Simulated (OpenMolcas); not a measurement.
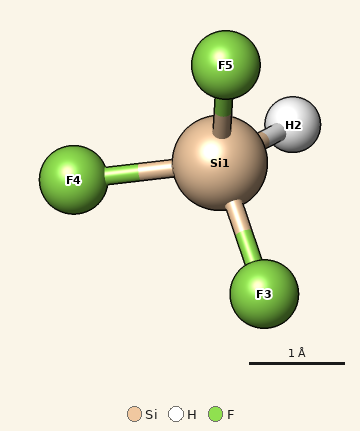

*The structure (ball-and-stick view, seen at a tilt; atoms are numbered from 1 in the order of the input).*

Bond lengths as drawn: F–Si 1.58 Å and H–Si 1.43 Å.

**Excited-state calculation, with input and output: SiHF$_{3}$ (part 1 of 2)**

- system: SiHF$_{3}$, SMILES [H][Si](F)(F)F
- method: MC-PDFT (tOreLYP)/ANO-L-VTZP (OpenMolcas 26.06)

The geometry comes from this level: GFN2-xTB.

Log
```
--- Start Module: gateway ---

                                              &GATEWAY

                       available to each process: 1.9 GB of memory, 1 thread

++    Symmetry information:
      ---------------------

                    Character Table for C1

                             E
                    a        1  x, y, xy, Rz, z, xz, Ry, yz, Rx, I
--

++    Basis set information:
      ----------------------

      Basis set label: SI.ANO-L...5S4P2D1F.

      Electronic valence basis set:
      ------------------
      Associated Effective Charge  14.000000 au
      Associated Actual Charge     14.000000 au
      Nuclear Model: Point charge

      Shell  nPrim  nBasis  Cartesian Spherical Contaminant
         s      17       5        X
         p      12       4        X
         d       5       2                 X
         f       4       1                 X

      Basis set label: H.ANO-L...3S2P1D.

      Electronic valence basis set:
      ------------------
      Associated Effective Charge   1.000000 au
      Associated Actual Charge      1.000000 au
      Nuclear Model: Point charge

      Shell  nPrim  nBasis  Cartesian Spherical Contaminant
         s       8       3        X
         p       4       2        X
         d       3       1                 X

      Basis set label: F.ANO-L...4S3P2D1F.

      Electronic valence basis set:
      ------------------
      Associated Effective Charge   9.000000 au
      Associated Actual Charge      9.000000 au
      Nuclear Model: Point charge

      Shell  nPrim  nBasis  Cartesian Spherical Contaminant
         s      14       4        X
         p       9       3        X
         d       4       2                 X
         f       3       1                 X
--

++    Molecular structure info:
      -------------------------

                    ************************************************
                    **** Cartesian Coordinates / bohr, angstrom ****
                    ************************************************

     Center  Label                x              y              z                     x              y              z
        1      SI1              0.000643      -0.001568       0.169508              0.000340      -0.000830       0.089700
        2      H2               0.024604      -0.035168       2.866450              0.013020      -0.018610       1.516860
        3      F3               2.735643       0.020541      -1.028824              1.447640       0.010870      -0.544430
        4      F4              -1.387172       2.381131      -0.976025             -0.734060       1.260040      -0.516490
        5      F5              -1.373718      -2.364917      -1.031110             -0.726940      -1.251460      -0.545640

                    ***************************************
                    *    InterNuclear Distances / bohr    *
                    ***************************************

               1 SI1           2 H2            3 F3            4 F4            5 F5
    1 SI1      0.000000
    2 H2       2.697257        0.000000
    3 F3       2.986087        4.746155        0.000000
    4 F4       2.985889        4.753548        4.751082        0.000000
    5 F5       2.985928        4.751211        4.751553        4.746386        0.000000

                    *******************************************
                    *    InterNuclear Distances / angstrom    *
                    *******************************************

               1 SI1           2 H2            3 F3            4 F4            5 F5
    1 SI1      0.000000
    2 H2       1.427327        0.000000
    3 F3       1.580169        2.511557        0.000000
    4 F4       1.580064        2.515469        2.514164        0.000000
    5 F5       1.580085        2.514233        2.514414        2.511679        0.000000

                    **************************************
                    *    Valence Bond Angles / degree    *
                    **************************************
                          Atom centers                 Phi
                      2 H2       1 SI1      3 F3       113.15
                      2 H2       1 SI1      4 F4       113.43
                      2 H2       1 SI1      5 F5       113.35
                      3 F3       1 SI1      4 F4       105.42
                      3 F3       1 SI1      5 F5       105.43
                      4 F4       1 SI1      5 F5       105.27
--

            Nuclear Potential Energy            188.62784657 au

--- Stop Module: gateway /rc=_RC_ALL_IS_WELL_ ---

--- Start Module: seward ---

                                              &SEWARD

                       available to each process: 1.9 GB of memory, 1 thread

               SEWARD will generate:
                  Multipole Moment integrals up to order  2
                  Kinetic Energy integrals
                  Nuclear Attraction integrals (point charge)
                  One-Electron Hamiltonian integrals
                  Velocity integrals
                  Orbital angular momentum around ( -0.0051   0.0072  -0.5821 )
                  Velocity quadrupole around ( -0.0051   0.0072  -0.5821 )
                  RI decomposed two-electron repulsion integrals stored Cholesky style
                   - acCD auxiliary basis
                   - CD Threshold:   1.00E-04

                   Integrals are discarded if absolute value <: 1.00E-14
                   Integral cutoff threshold is set to       <: 1.00E-16

            Nuclear Potential Energy            188.62784657 au

      Basis set specifications :
      Symmetry species         a
      Basis functions          138

--- Stop Module: seward /rc=_RC_ALL_IS_WELL_ ---
--- Module seward spent 4 seconds ---

--- Start Module: rasscf ---

                                              &RASSCF

                       available to each process: 1.9 GB of memory, 1 thread

      Header of the ONEINT file:
      --------------------------

      OrdInt status: non-squared

      Cartesian coordinates in angstrom:
      -----------------------------------------------------
      No.  Label        X            Y            Z
      -----------------------------------------------------
       1   SI1        0.00034000  -0.00083000   0.08970000
       2   H2         0.01302000  -0.01861000   1.51686000
       3   F3         1.44764000   0.01087000  -0.54443000
       4   F4        -0.73406000   1.26004000  -0.51649000
       5   F5        -0.72694000  -1.25146000  -0.54564000
      -----------------------------------------------------
      Nuclear repulsion energy =  188.62784657

++    Wave function specifications:
      -----------------------------

      Number of closed shell electrons          38
      Number of electrons in active shells       4
      Max number of holes in RAS1 space          0
      Max nr of electrons in RAS3 space          0
      Number of inactive orbitals               19
      Number of active orbitals                  5
      Number of secondary orbitals             114
      Spin quantum number                      0.0
      State symmetry                             1
--

++    Orbital specifications:
      -----------------------

      Symmetry species                           1
                                                 a
      Frozen orbitals                            0
      Inactive orbitals                         19
      Active orbitals                            5
      RAS1 orbitals                              0
      RAS2 orbitals                              5
      RAS3 orbitals                              0
      Secondary orbitals                       114
      Deleted orbitals                           0
      Number of basis functions                138
--

++    CI expansion specifications:
      ----------------------------

      Number of CSFs                            50
      Number of spin combinations               55
      Number of determinants                   100
      Number of root(s) required                 2
      Root chosen for geometry opt.              2
      CI roots used                              1     2
      weights                                0.500 0.500
      highest root included in the CI            2
      max. size of the explicit Hamiltonian     50
--

++    Optimization specifications:
      ----------------------------

      RASSCF algorithm: LK RI/DF
      Maximum number of macro iterations       200
      Maximum number of SX iterations          100
      Threshold for RASSCF energy            1.000E-08
      Threshold for max MO rotation          1.000E-01
      Threshold for max BLB element          1.000E-04
      Level shift parameter                  5.000E-01
      Make Quasi-Newton update
--

      The MO-coefficients are taken from the file:
      step2.RasOrb
      Title: RASSCF average (pseudo-natural) orbitals

      Total molecular charge    0.00

      ************************************************************************************************************************
      *                                            Wave function control section                                             *
      ************************************************************************************************************************

                                         RASSCF iterations: Energy and convergence statistics
                                         ----------------------------------------------------

          iter iter root      energy       change     param      element    value   shift minimum  type update hh:mm:ss
 Nr of preliminary CI iterations:   1
        1   1    4    0  -588.00901094    0.00E+00  -1.92E-05   23  50 1  1.94E-06   0.18   0.00    SX    NO    0:00:01
        2   1    4    0  -588.00901094   -2.49E-10  -1.34E-05   23  34 1  1.23E-06   0.18   0.00    SX    NO    0:00:00
        3   1    4    0  -588.00901094   -9.40E-11  -9.38E-06   23  34 1  1.02E-06   0.18   0.00    SX    NO    0:00:00
        4   1    3    0  -588.00901094   -4.97E-11  -7.03E-06   23  34 1  8.37E-07   0.18   0.00    SX    NO    0:00:00
      Convergence after  4 iterations
        5   1    3    0  -588.00901094   -2.94E-11  -7.03E-06   23  34 1  6.81E-07   0.18   0.00    SX    NO    0:00:00

      ************************************************************************************************************************
                                                      Wave function printout:
                       occupation of active orbitals, and spin coupling of open shells (u,d: Spin up or down)
      ************************************************************************************************************************

      Note: transformation to natural orbitals
      has been made, which may change the order of the CSFs.

      printout of CI-coefficients larger than  0.05 for root  1
      energy=    -588.224627
      conf/sym  11111     Coeff  Weight
             1  22000  -0.99095 0.98198
             4  2u00d   0.07766 0.00603
             8  20200   0.05749 0.00331
            13  20002   0.07158 0.00512

      printout of CI-coefficients larger than  0.05 for root  2
      energy=    -587.793395
      conf/sym  11111     Coeff  Weight
             3  2u0d0   0.99028 0.98065
            12  200ud   0.10298 0.01061
            18  ud0ud   0.06284 0.00395

      Natural orbitals and occupation numbers for root  1
      sym 1:   1.999692   1.976402   0.006237   0.001082   0.016587

      Natural orbitals and occupation numbers for root  2
      sym 1:   1.991325   0.999486   0.001599   1.000056   0.007534

      ************************************************************************************************************************
      *                                                    Final results                                                     *
      ************************************************************************************************************************

++    Final optimization conditions:
      ------------------------------

      Average CI energy                            -588.00901094
      RASSCF energy for state  2                   -587.79339454
      Super-CI energy                                -0.00000000
      RASSCF energy change                           -0.00000000
      Max change in MO coefficients               1.278E-05
      Max non-diagonal density matrix element    -7.026E-06
      Maximum BLB matrix element                  6.807E-07
      (orbital pair  23,  34 in symmetry   1)
      Norm of electronic gradient            7.083E-02
--

      Final state energy(ies):
      ------------------------

::    RASSCF root number  1 Total energy:   -588.22462735
::    RASSCF root number  2 Total energy:   -587.79339454
      Von Neumann Entropy (Root   1) =  0.10631

      Mulliken population analysis for root number:  1
      -----------------------------------------------

++    Molecular charges:
      ------------------

      Mulliken charges per centre
      ---------------------------

                SI1     H2      F3      F4      F5
      Total   13.0442  0.9470  9.3391  9.3348  9.3350
```

The OpenMolcas run behind this (5 atoms in its input) took 17 s on one thread of Arm Neoverse V2. Command: `pymolcas step4.input > step4.log`. The host was shared, so the time is rough.
